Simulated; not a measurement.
**CH4ClF2NSi: single point from an input written key by key**

A script is to give a single point from an input written key by key; the system is CH4ClF2NSi.

Program: an electronic-structure code, driven from Python. Level of theory: r2SCAN/def2-SVP. These are calculated values, not measurements.

## 1. The structure

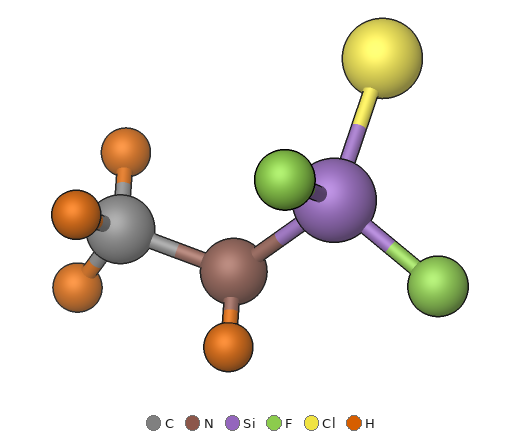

The starting structure, viewed from a chosen angle; carbon grey, nitrogen brown, silicon purple, fluorine green, chlorine yellow, hydrogen orange.

Input file ch4clf2nsi.yaml:

```yaml
crystal:
  periodic: [false, false, false]
  atoms:
    - { symbol: C, position_ang: [-0.3417, -0.5875, -1.2361] }
    - { symbol: "N", position_ang: [0.2824, 0.4409, -0.4253] }
    - { symbol: Si, position_ang: [0.1764, 0.483, 1.2561] }
    - { symbol: F, position_ang: [0.8104, -0.9261, 1.7816] }
    - { symbol: F, position_ang: [1.2036, 1.6269, 1.7404] }
    - { symbol: Cl, position_ang: [-1.689, 0.8403, 1.9211] }
    - { symbol: H, position_ang: [-0.0054, -1.5551, -1.0375] }
    - { symbol: H, position_ang: [-1.4371, -0.4979, -1.1094] }
    - { symbol: H, position_ang: [-0.1951, -0.3131, -2.2628] }
    - { symbol: H, position_ang: [1.2787, 0.4374, -0.6253] }
basis:
  gaussian: { orbitals: def2-SVP }
hamiltonian:
  xc: r2scan
output:
  forces: true
```

## 2. Script

deck_ch4clf2nsi.py

```python
"""Run CH4ClF2NSi from an input written out key by key."""

import dft as az
import numpy as np
import pandas as pd


def main() -> None:
    session = az.Session.from_deck("ch4clf2nsi.yaml")
    summary = session.plan(threads=1).execute().report

    print(f"E = {summary['free_energy_ev']:.6f} eV = {summary['free_energy_ev'] / 27.211386246:.7f} Ha")
    print("converged:", summary["converged"], " doubts:", summary["published_state_doubts"] or "none")
    symbols = ["C", "N", "Si", "F", "F", "Cl", "H", "H", "H", "H"]
    field = summary["mean_field"]
    print("<S^2> =", round(abs(field["state"]["spin_squared"]), 4), " all-electron relativity setting:", field["relativity"])
    print("passes:", field["passes"])
    if "symmetry" in field:
        print("occupied orbitals by irrep:", field["symmetry"]["occupied"])

    print("forces (eV/A)")
    for symbol, f in zip(symbols, summary["forces_ev_ang"]):
        print(f"  {symbol:2s} {f[0]:9.4f} {f[1]:9.4f} {f[2]:9.4f}")
    charges = summary["charge_distribution"]
    table = pd.DataFrame({"atom": symbols, "mulliken": charges["mulliken_charges_e"], "lowdin": charges["lowdin_charges_e"]})
    print(table.round(3).to_string())
    print("dipole (e A):", np.round(charges["dipole_moment_e_ang"], 4) + 0.0)


if __name__ == "__main__":
    main()
```

## 3. Running it

Started as:

```bash
$ python deck_ch4clf2nsi.py
```

The program printed:

```text
E = -28413.607105 eV = -1044.1808017 Ha
converged: True  doubts: none
<S^2> = 0.0  all-electron relativity setting: none
passes: {'evaluations': 16, 'products': 12}
occupied orbitals by irrep: [{'A': 33}, {'A': 33}]
forces (eV/A)
  C    -1.6880    2.4638    0.0410
  N     0.2946    0.0727   -0.1304
  Si    1.0434   -0.4102   -0.0975
  F    -0.5267    0.4501    0.4901
  F    -0.2406   -0.1260    0.1925
  Cl   -0.2325   -0.1109    0.2509
  H     0.6183   -2.2045    0.3697
  H     0.1156   -0.3822    0.1671
  H     0.2850   -0.1214   -1.0808
  H     0.3308    0.3686   -0.2026
  atom  mulliken  lowdin
0    C     0.087   0.076
1    N    -0.453  -0.003
2   Si     1.012  -0.162
3    F    -0.343  -0.032
4    F    -0.332  -0.004
5   Cl    -0.235   0.144
6    H     0.036  -0.028
7    H     0.043   0.004
8    H     0.035  -0.013
9    H     0.150   0.018
dipole (e A): [-0.0517 -0.1785 -0.3876]
```

Wall time 7.2 s (1 thread of Intel Xeon Platinum 8259CL at 2.50GHz (Skylake/Cascade Lake), shared host); peak memory 0.27 GiB.

## 4. The run's own record

From the engine's report, whether the script printed it or not:

| item | value |
| --- | --- |
| SCF cycles in all | 17 |
| orbitals | 112 |
| total energy (eV) | -28413.60710 |

## 5. Outcome

| quantity | value |
| --- | --- |
| total energy | -28413.6071 eV |
| largest force | 2.987 eV/Å |
| dipole moment | 2.06 D |

In words: Forces reach 2.99 eV/Å, so the atoms aren't at rest. The geometry is a force-field or estimated start, not a minimum of this method, and the basis set is short of its limit. The Löwdin charges here are taken after orthogonalising the functions within each atom; they differ from plain Löwdin charges, and their signs can be unphysical.
